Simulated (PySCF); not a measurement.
C2H9FOSi2

Input

```
{"job": {"kind": "nmr", "xc": "PBE0", "basis": "pcSseg-1"}, "charge": 0, "multiplicity": 1}
C     -2.418751    -0.083896     0.920594
Si    -1.616102     0.370474    -0.733159
O     -0.025619     0.005463    -0.704499
Si     1.329618    -0.740865    -0.268990
C      2.697367     0.525775     0.024331
F      1.028565    -1.496587     1.125801
H     -3.484479     0.124504     0.917104
H     -2.286994    -1.140234     1.141725
H     -1.975964     0.474457     1.741628
H     -2.174731    -0.405810    -1.842496
H     -1.629862     1.812929    -0.983810
H      1.602150    -1.803485    -1.219197
H      3.623400     0.036280     0.310772
H      2.431014     1.218203     0.819313
H      2.895973     1.110783    -0.868167
```

Run with:

```sh
OMP_NUM_THREADS=1 python probes_run.py task.json out
```

Geometry: GFN2-xTB.

These are results of PBE0/pcSseg-1, SCF density, gas phase, non-relativistic (PySCF), not measurements.

Q: Predict the electron density and electron localisation function between the atoms.

A: Si–O (1.61 Å): ρ is about 1.2 e/Å³ halfway; the ELF peaks at about 0.85 between the atoms (a polar covalent bond).
Si–F (1.61 Å): ρ is about 1.1 e/Å³ halfway; the ELF peaks at about 0.85 in the valence shell of F, 0.5 Å from its nucleus, and is about 0.50 at the midpoint.
C–Si (1.89 Å): ρ is about 0.94 e/Å³ halfway; the ELF peaks at about 0.95 between the atoms, as expected for a covalent bond.
C–H (1.09 Å): ρ at the midpoint is about 1.9 e/Å³; the ELF climbs to about 1 towards the hydrogen, as it does in any bond to H: a covalent bond by its length.

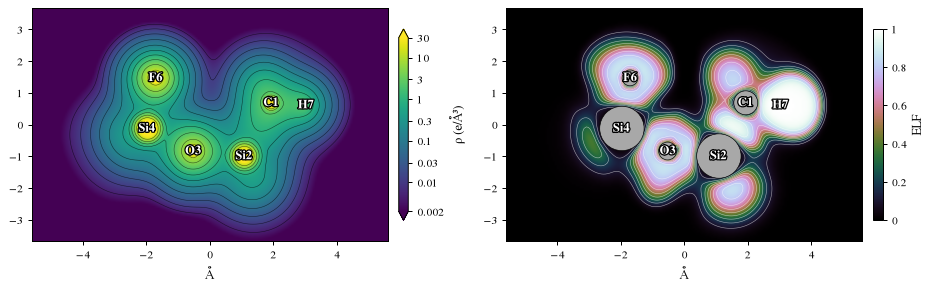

Computed electron density and electron localisation function on the plane of atoms O3, Si4 and F6, in this order. Grey discs cover the atomic cores in the ELF map. 

Run time: the PBE0/pcSseg-1 NMR shielding run behind this (15 atoms in its input) needed 28 s of wall time on one thread of Arm Neoverse V2, with a peak memory of 0.73 GiB. The host was shared with other jobs, which can slow a run.
